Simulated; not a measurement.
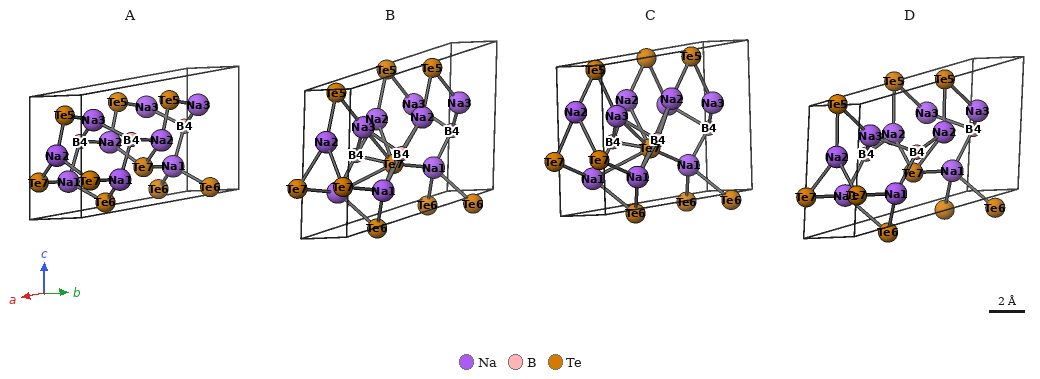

4 geometries from one relaxation of crystalline Na3BTe3 (built on the In3AsSe3-8 type type), in shuffled order. Style: ball-and-stick. Shown: the conventional cell (2 times the calculation's cell), from a free direction. Lengths and directions refer to the drawn axes.

The calculation used DFT, PBEsol, plane waves, PAW. Settings: plane-wave cutoff 420 eV; k-point mesh 6 × 6 × 4; occupations fermi dirac; smearing width 0.03 eV; no spin polarisation; cell and atoms relaxed; force threshold 0.01 eV/Å; at most 120 steps.

Question: Order the frames from highest to lowest energy.

Answer: A, D, B, C. They are steps 0, 8, 15, 32, at +1241 meV per atom, +381 meV per atom, +78.0 meV per atom relative to the last. Over 30 accepted moves (32 points after the start) the energy falls by 1241 meV per atom. Largest force component: 3.5 eV/Å at the start, 0.008 eV/Å at the end. Pressure: 9.49 GPa at the start and 0.01 GPa at the end. At 2 points the geometry stayed and the basis and grid were re-selected for the new cell (energy shift of 4.2 meV per atom at most each time). The atom that moves furthest relative to the cell is Na2 (1.62 Å roughly along [1 0 3]). Largest moves by element: Na 1.62 Å, Te 1.35 Å, B 1.19 Å. Cell: a 13.584 → 12.628 Å (−7.0 %), b 4.043 → 3.513 Å (−13.1 %), c 7.089 → 8.622 Å (+21.6 %), β 98.8° → 96.1°. Volume −1.2 %. Some distances before and after: B4–Te7 4.062 → 2.209 Å, Na2–Te6 4.779 → 3.062 Å, Na3–Te7 4.974 → 3.353 Å, Na1–Te5 4.687 → 3.279 Å. New bonds form, among them: B4–Te7 (4.06 → 2.21 Å), Na1–Te5 (4.69 → 3.28 Å), Na2–Te6 (4.78 → 3.06 Å), Na3–Te7 (4.97 → 3.35 Å). Among the angles between lasting bonds that change: B4–Na2–Te5 106.9° → 172.1°, Na1–B4–Na2 113.2° → 168.1°, Te5–Na3–Te6 108.8° → 57.0°. The space group stays Cm (No. 8). The run took 4.3 min on 4 threads of Arm Neoverse V2 (shared host), peak memory 0.7 GiB.
